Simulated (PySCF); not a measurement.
C6H18Si4

```xyz
28

C    -1.3864    3.0757    0.8289
C    -0.8748    2.2776   -0.1159
Si   -0.8465    0.4079   -0.0165
C     0.9523   -0.2650   -0.0471
C     1.6267    0.1842   -1.3456
C     0.9257   -1.7923    0.0245
C     1.6996    0.3044    1.1608
Si   -2.1227   -0.5757    1.7230
Si   -2.8549   -2.2135    0.1813
Si   -2.2169   -0.7541   -1.5679
H    -1.3853    4.1674    0.7319
H    -1.8349    2.6721    1.7442
H    -0.4499    2.7496   -1.0129
H     1.6764    1.2818   -1.4250
H     1.0991   -0.1969   -2.2348
H     2.6637   -0.1943   -1.3879
H     1.9541   -2.1951    0.0121
H     0.4457   -2.1551    0.9482
H     0.3915   -2.2381   -0.8307
H     2.7476   -0.0450    1.1634
H     1.7140    1.4058    1.1507
H     1.2413   -0.0154    2.1105
H    -3.2696    0.3031    2.1230
H    -1.4218   -1.0412    2.9623
H    -4.2825   -2.6550    0.2525
H    -1.9703   -3.4211    0.2263
H    -1.5929   -1.3623   -2.7867
H    -3.3860    0.0831   -1.9892
```

Geometry: PBE0-D3(BJ)/def2-SVP.

Computed with PySCF 2.14.0, PBE0/pcSseg-1, SCF density, gas phase, non-relativistic.

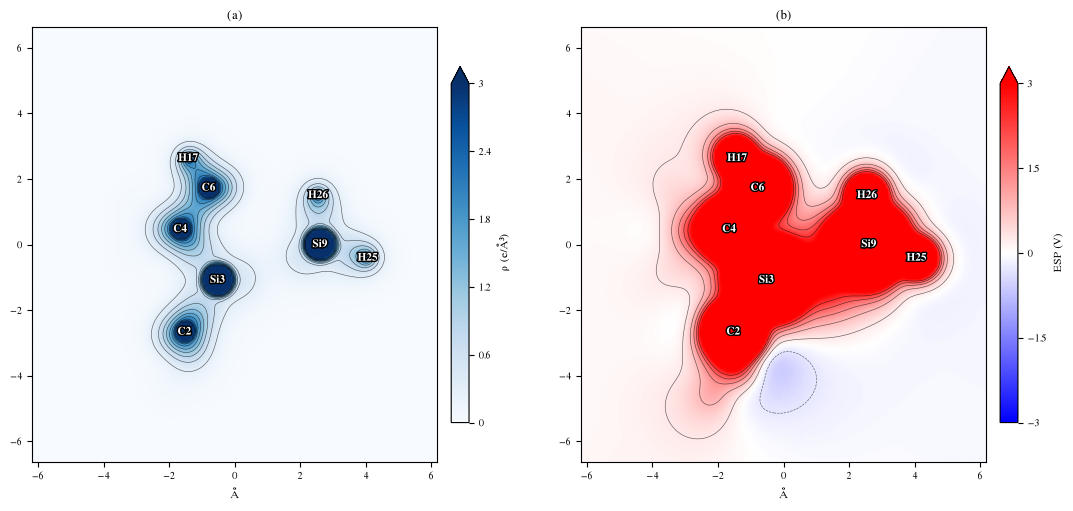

Figure 1. (a) total electron density; (b) electrostatic potential on the plane of atoms H25, Si9 and H26.

Describe what can be read from this map.

Answer. Atoms in the plane: C, Si and H. C–Si (1.87 Å): the density is about 0.94 e/Å³ at the midpoint. C–H (1.10 Å): the density is about 1.9 e/Å³ at the midpoint. C–C (1.53 Å): ρ is about 1.6 e/Å³ halfway. C–Si (1.92 Å): the density is about 0.9 e/Å³ at the midpoint. Si–H (1.50 Å): ρ is about 0.75 e/Å³ halfway. In this plane, outside the dense part of the molecule, the potential is most negative (−0.6 V) near C1, which lies off the plane.

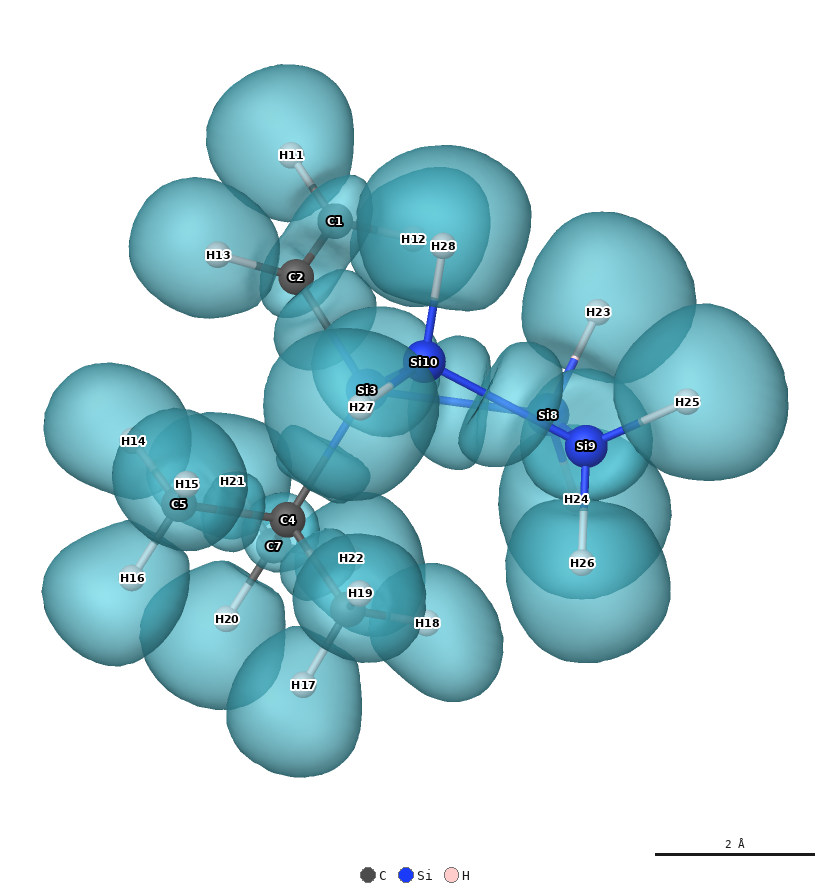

Figure 2. Isosurface of the ELF at 0.75 (cyan), seen at a tilt. Only the valence region is drawn (cores and ρ < 0.01 e/Å³ removed).

What do the ELF domains correspond to?

Answer. At this value the surface marks out four regions between bonded C–C atoms (shared pairs), two regions between bonded C–Si atoms (shared pairs), four regions between bonded Si–Si atoms (shared pairs) and 18 regions around hydrogen nuclei. Profiles from the grid: C–C (1.34 Å): the ELF peaks at about 0.90 between the atoms (a multiple bond). C–Si (1.87 Å): the ELF peaks at about 0.95 between the atoms, as expected for a covalent bond.

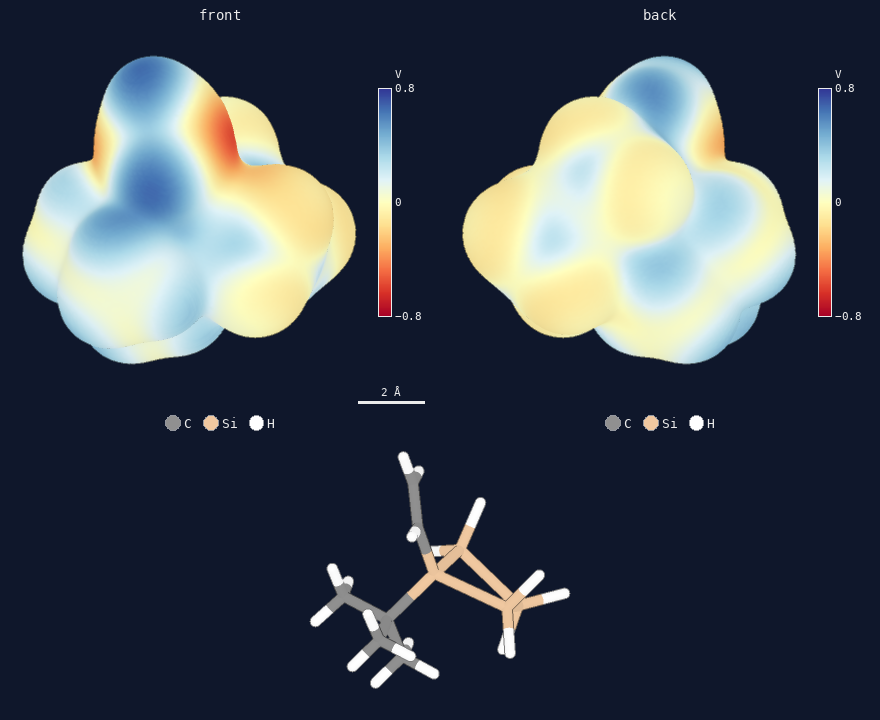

Figure 3. The electrostatic potential painted on the density surface at 0.001 e/bohr³, seen from the front and from behind; the colour scale runs from red (negative) to blue (positive). The bare structure is drawn below in the same view.

Which sites attract a positive test charge, and which a negative one?

Answer. A positive charge is drawn to the negative regions and a negative charge to the positive ones. The most negative region (about −0.5 V) lies over the π face of C1 and C2, the most positive (about +0.6 V) over H11 and H13.

How polar is the molecule by this calculation?

Answer. Its dipole moment is 1.44 D.

Time and hardware: the PBE0/pcSseg-1 NMR shielding run behind this (28 atoms in its input) needed 3.9 min of wall time on one thread of Arm Neoverse N1, with a peak memory of 1.5 GiB. The host was shared, so the time is rough.
